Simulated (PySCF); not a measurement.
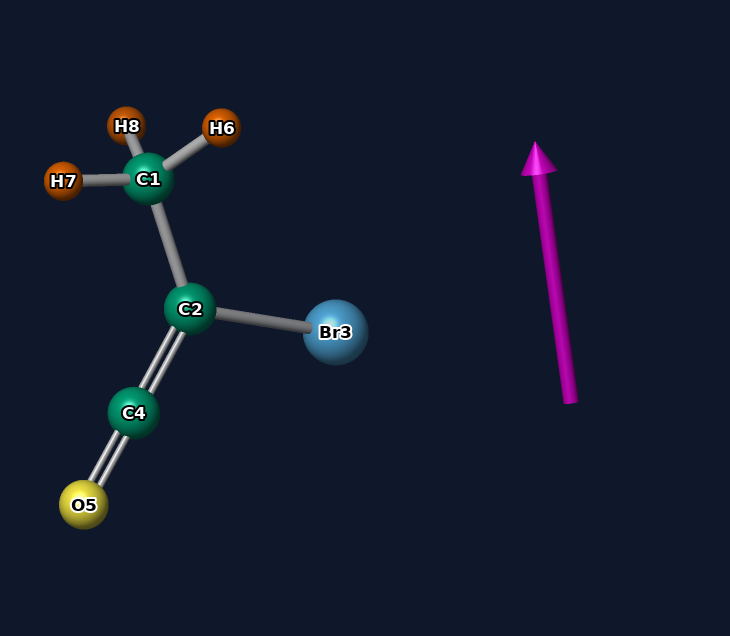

The arrow beside the molecule shows the direction of the dipole moment, from the negative to the positive end (its length means nothing). The computed structure is the end point of a PBE0-D3(BJ)/def2-SVP optimisation. No frequency run is at hand to confirm it as a minimum. Level of theory: WP04/pcSseg-2, gas phase (PySCF 2.14.0).

Estimate the dipole moment.

1.97 D; it points from the side of O5 to the side of H6, H8 (the outermost atoms at the two ends).

The WP04/pcSseg-2 NMR shielding run behind this (8 atoms in its input) needed 27 s on one thread (processor not recorded).
